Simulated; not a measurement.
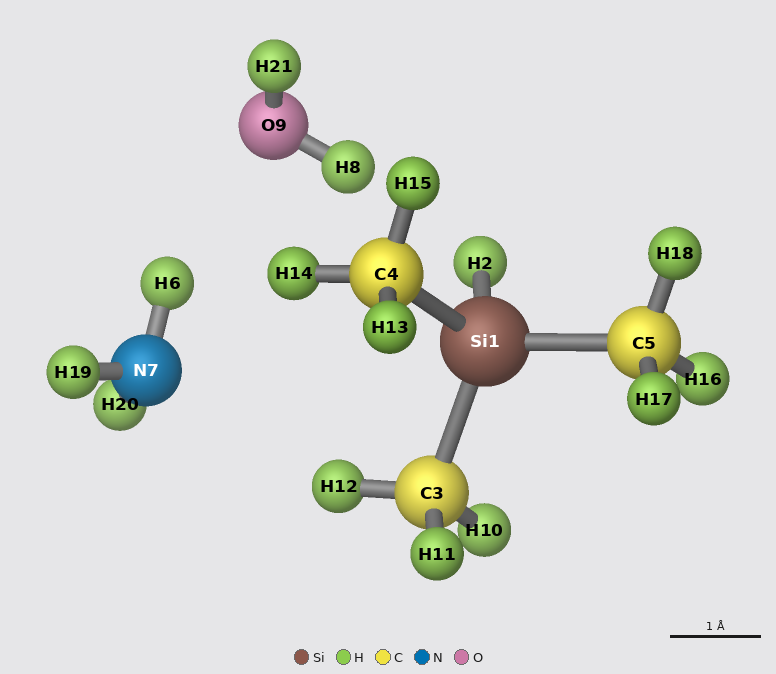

The atoms are numbered. The computed structure is the end point of a PBE0-D4/def2-TZVP optimisation.

Which atoms are bonded, and how long are the bonds? Leave out bonds to hydrogen.

```json
{"bond": "Si1–C3", "length (Å)": "1.863"}
{"bond": "Si1–C4", "length (Å)": "1.873"}
{"bond": "Si1–C5", "length (Å)": "1.873"}
```

Run time: the PBE0-D4/def2-TZVP run behind this took 69 s (wall time) on one NVIDIA H100 GPU, with 4 threads of AMD EPYC 7R13. Shared host and GPU; development build.
